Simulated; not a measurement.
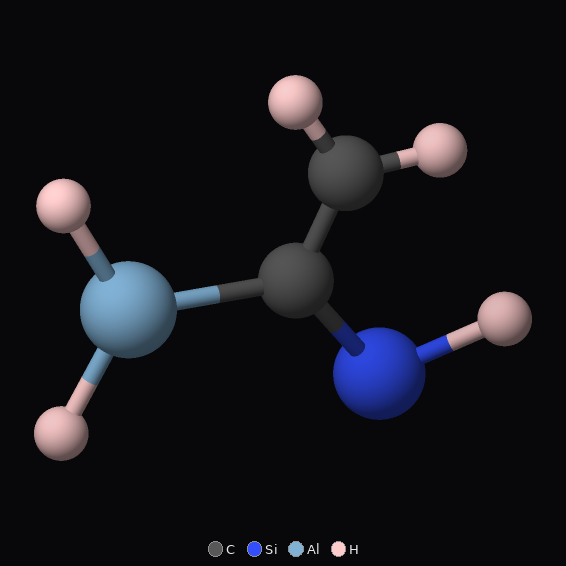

The picture shows a molecular structure as a ball-and-stick model. Every bond is drawn as one stick, whatever its order.

The geometry was computed by an optimisation with PBE0-D4/def2-TZVP. No frequency run is at hand to confirm it as a minimum.

Identify the structure.

Formula C2H5AlSi. The point group is C1. Coordination: 2 C trigonal planar; 1 Si bent; 1 Al trigonal planar.

The parts below concern this one geometry. Atoms keep their numbers from picture to picture.

Dipole moment

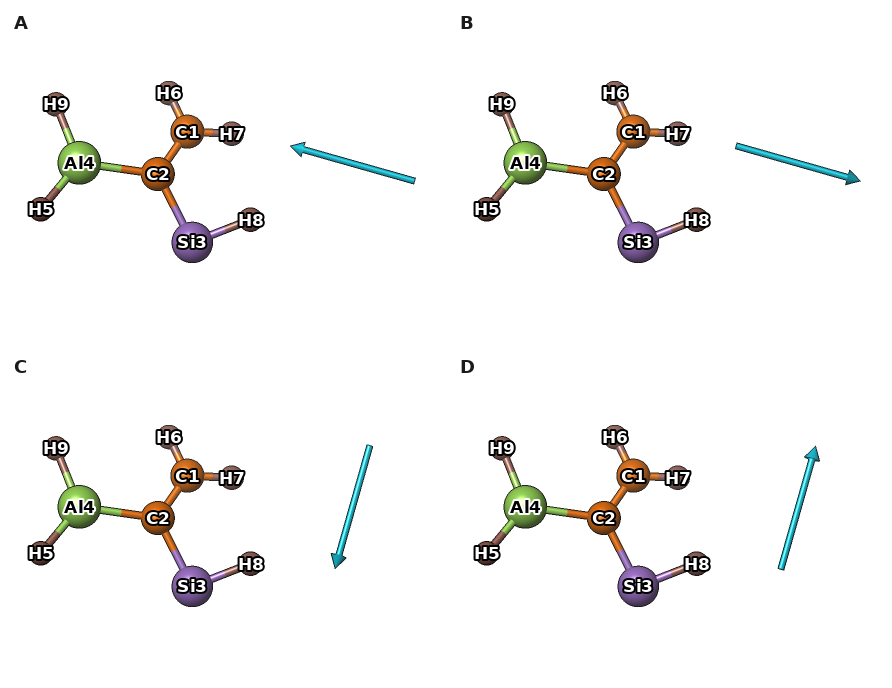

The same molecule four times, each with an arrow. No frequency run is at hand to confirm it as a minimum. Properties computed with RKS PBE0-D4/def2-TZVP.

**Which arrow points along the dipole moment, from the negative to the positive end?**

D. The dipole moment is 1.60 D; it points from the side of H5 to the side of H6 (the outermost atoms at the two ends).

Electronic properties

No frequency run is at hand to confirm it as a minimum. Properties computed with RKS PBE0-D4/def2-TZVPP.

**Estimate the dispersion correction.**

−18.0 kJ/mol.

**Give the LUMO energy (Kohn–Sham orbital) at this level.**

−2.80 eV.

**Give the HOMO energy (Kohn–Sham orbital) at this level.**

−6.27 eV.

Charges

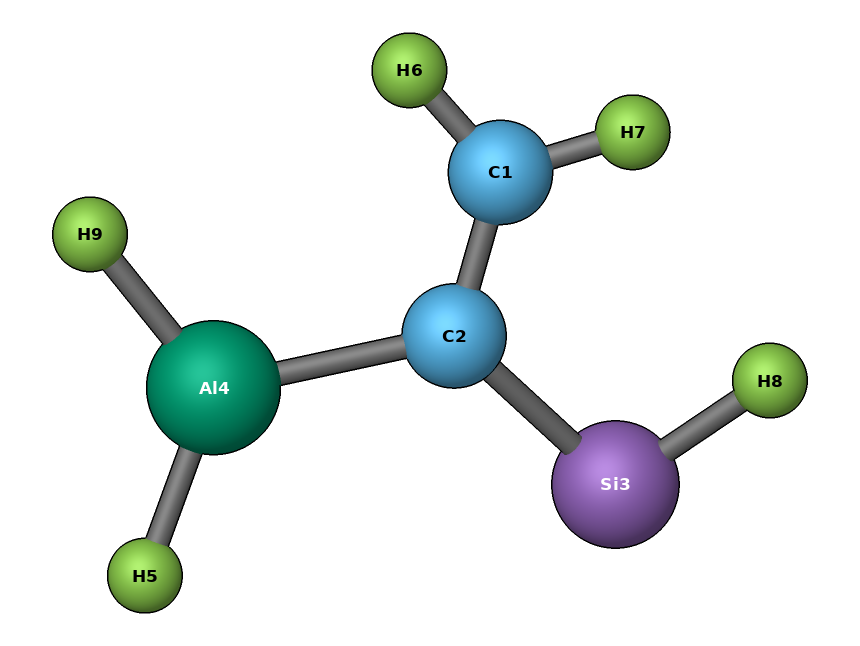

The questions are on Mulliken charges. No frequency run is at hand to confirm it as a minimum. Level of theory: RKS PBE0-D4/def2-TZVP.

List the Mulliken charges.

```csv
atom,value (e)
C1,−0.20
C2,−0.23
Si3,0.08
Al4,0.32
H5,−0.09
H6,0.14
H7,0.14
H8,−0.06
H9,−0.10
```

Mulliken values depend strongly on the basis set and can even reverse the polarity of a bond.

Wall time of the runs with 9 atoms in the input: PBE0-D4/def2-TZVPP, 4.4 s; PBE0-D4/def2-TZVP, 2.2 min. They ran on 2 threads of Arm Neoverse V1. Launch command: `dft run in.yaml --threads 2 --pin off --events-out ev --progress --plain --max-ram 4352MiB`. Each time covers all that its run computed. The hosts were shared, and the program was a development build.
